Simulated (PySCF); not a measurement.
NMR shielding calculation of BSi$_{2}$H$_{6}$O (charge −1)

System: BSi$_{2}$H$_{6}$O, charge −1, SMILES [O-]B([SiH3])[SiH3].
Method: GIAO PBE0/pcSseg-1 NMR shielding, non-relativistic, gas phase (PySCF 2.14.0).

The geometry comes from this level: GFN2-xTB. Figures and captions count atoms from 1; the log counts them from 0 in places.

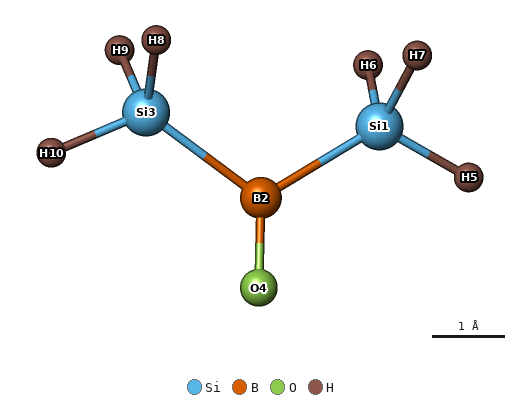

Fig. 1: The input geometry (ball-and-stick view, seen at a tilt; atoms are numbered from 1 in the order of the input).

### Input
```
{"job": {"kind": "nmr", "xc": "PBE0", "basis": "pcSseg-1"}, "charge": -1, "multiplicity": 1}
Si     1.367698    -0.955697     0.346439
B     -0.527073    -0.364799     0.781644
Si    -1.264192     1.024396    -0.505382
O     -1.188933    -0.818348     1.771368
H      2.041235    -2.030689     1.121067
H      1.582138    -1.454455    -1.041885
H      2.408099     0.109885     0.413579
H     -0.535808     2.324833    -0.536660
H     -1.217805     0.655468    -1.949092
H     -2.665361     1.509408    -0.401079
```

The first line tells a small driver script what to run in PySCF; the rest is the geometry in Å.

Launched with:
```bash
OMP_NUM_THREADS=1 python <driver script> task.json out
```

### What the program printed
```
coarse grid: 9144 points
cycle   1  E = -682.1090073785  dE =  1.876e-02  |g| = 9.185e-01  |ddm| = 2.731e+00
cycle   2  E = -680.5172958374  dE =  1.592e+00  |g| = 2.662e+00  |ddm| = 1.784e+01
cycle   3  E = -682.2951866867  dE = -1.778e+00  |g| = 1.083e-01  |ddm| = 1.613e+01
cycle   4  E = -682.2971900458  dE = -2.003e-03  |g| = 9.183e-02  |ddm| = 2.919e-01
cycle   5  E = -682.2994089099  dE = -2.219e-03  |g| = 2.453e-02  |ddm| = 1.710e-01
cycle   6  E = -682.2995940261  dE = -1.851e-04  |g| = 7.700e-03  |ddm| = 1.146e-01
cycle   7  E = -682.2996061795  dE = -1.215e-05  |g| = 1.610e-03  |ddm| = 1.557e-02
cycle   8  E = -682.2996067663  dE = -5.867e-07  |g| = 1.872e-04  |ddm| = 6.161e-03
final grid: 78504 points
cycle   9  E = -682.3321628255  dE = -5.354e-06  |g| = 9.598e-03  |ddm| = 2.124e-02
cycle  10  E = -682.3320951574  dE =  6.767e-05  |g| = 2.104e-02  |ddm| = 4.382e-02
cycle  11  E = -682.3321800146  dE = -8.486e-05  |g| = 6.610e-04  |ddm| = 3.564e-02
cycle  12  E = -682.3321801473  dE = -1.327e-07  |g| = 2.013e-04  |ddm| = 2.997e-03
cycle  13  E = -682.3321801598  dE = -1.246e-08  |g| = 5.227e-05  |ddm| = 7.956e-04
cycle  14  E = -682.3321801605  dE = -7.140e-10  |g| = 1.299e-05  |ddm| = 7.686e-05
```

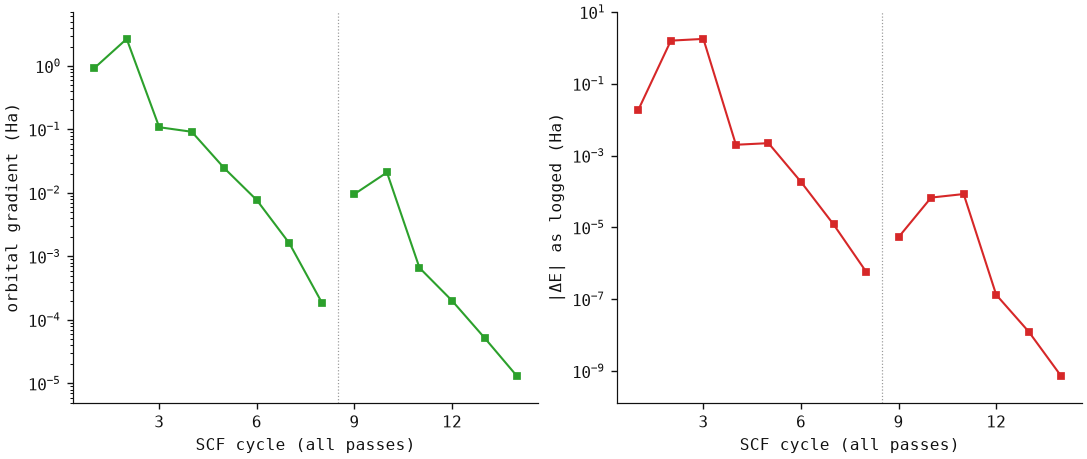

Fig. 2: Convergence of the self-consistent field: orbital gradient and size of the energy change against the SCF cycle. The dotted line marks the change from a coarse to the final integration grid. The first 8 cycles use a coarse grid, the final grid takes over at cycle 9, and the field converges after 14 cycles in all.

```
converged SCF energy = -682.3321801605

GIAO shielding tensors (ppm)
atom      isotropic    diamagn.    paramagn.     s11        s22        s33       span
  0 Si     516.343     879.554    -363.211    492.831    511.915    544.281     51.450
  1 B       63.468     185.102    -121.634     19.510     84.808     86.088     66.578
  2 Si     516.370     879.553    -363.182    492.855    511.905    544.350     51.495
  3 O     -376.491     392.348    -768.839  -1059.506   -487.509    417.542   1477.048
  4 H       29.229      30.837      -1.608     26.631     26.706     34.349      7.718
  5 H       28.882      30.538      -1.656     26.215     28.045     32.386      6.170
  6 H       28.889      30.540      -1.651     26.354     27.938     32.376      6.022
  7 H       28.890      30.539      -1.649     26.355     27.938     32.377      6.022
  8 H       28.878      30.537      -1.659     26.209     28.039     32.385      6.176
  9 H       29.230      30.837      -1.607     26.633     26.707     34.348      7.715
```

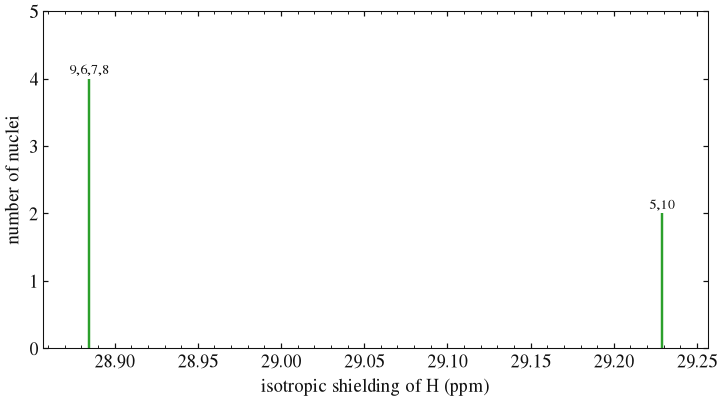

Fig. 3: Isotropic shieldings of the hydrogen nuclei in this fixed geometry, labelled by atom number; shielding grows to the right, so chemical shift grows to the left. The least shielded is H9 (28.9 ppm), the most shielded H10 (29.2 ppm).

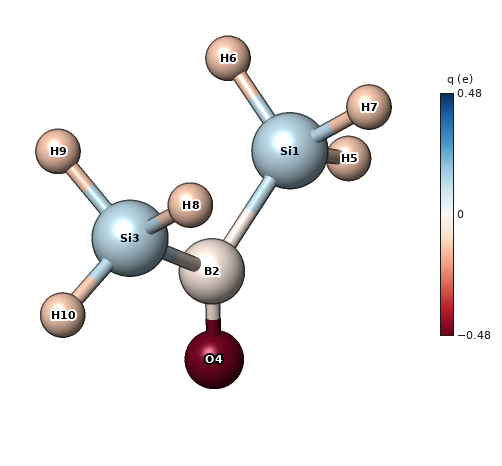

Fig. 4: Hirshfeld charges, as the colour of each atom (ball-and-stick view, seen at a tilt; atoms are numbered from 1 in the order of the input). By element: Si +0.13, B −0.05, O −0.46 and H −0.13 to −0.12 e.

### Key numbers

| quantity | value |
| --- | --- |
| outcome | converged |
| total energy | −682.332180 hartree |
| HOMO | −0.84 eV |
| LUMO | 3.92 eV |
| isotropic shielding, Si | 516.3 ppm |
| isotropic shielding, B | 63.5 ppm |
| isotropic shielding, O | −376.5 ppm |
| isotropic shielding, H | 28.9 to 29.2 ppm |
| hardware | 1 CPU thread, shared host |
| wall time | 30 s |
| peak memory | 0.5 GiB |

Hardware used: one thread of Intel Xeon at 2.5 GHz. The machine was shared with other jobs.
